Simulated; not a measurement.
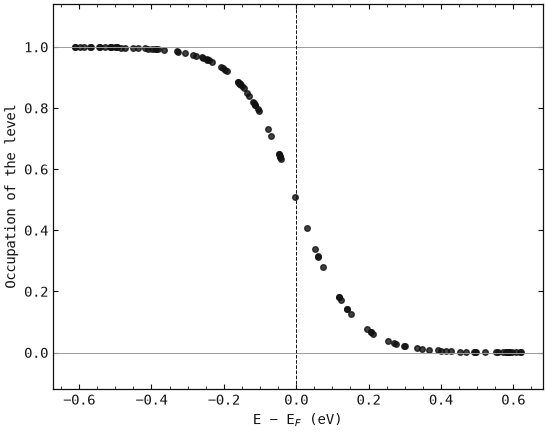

Occupations of the one-electron levels of the k mesh against their energy, from a run on MoS, space group Fm-3m, 2 atoms in the cell, with the program.

> Name the smearing function and its width.

Fermi-Dirac smearing with a width of 0.078 eV. The occupations stay between 0 and 1 and have long exponential tails; the slope at the Fermi level is 1/(4 × width).

Run time: the run behind this (2 atoms in its input) took 4.7 s of wall time on one thread of Intel Xeon 6975P-C (Granite Rapids), with a peak memory of 0.41 GiB. The host was shared, and the program was a development build.
